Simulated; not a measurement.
# States layer by layer in 2H-VSeTe bilayer, 2H (AA')

The density of states of 2H-VSeTe bilayer, 2H (AA'), projected onto the atoms of each layer (PBE+U-D3(BJ), 18 × 18 k-points in the plane). Symbols along the top name the layers, the dashed line is the Fermi level. The brightest or darkest 1 % of values share one colour.

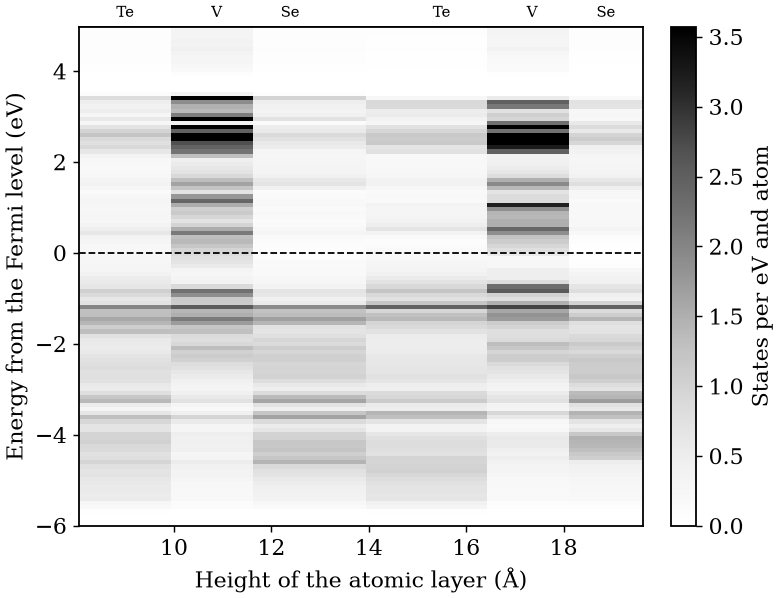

Within 1 eV of the Fermi level the V layer at 17.4 Å has the most states, 1.16 per eV and atom, and the Se layer at 12.4 Å the fewest, 0.22. Spin–orbit coupling is left out. The sheet is a model: the run doesn't tell whether it can be made.

Unless a measurement is named, the values are calculated.

Cost of the run (SCF, bands and DOS, PBE+U-D3(BJ), spin-polarised, VTeSe, 6 atoms, k-mesh 18×18×1, cutoff 420 eV): 5 min of wall time on 4 threads of Intel Xeon Platinum 8488C (Sapphire Rapids), shared host.
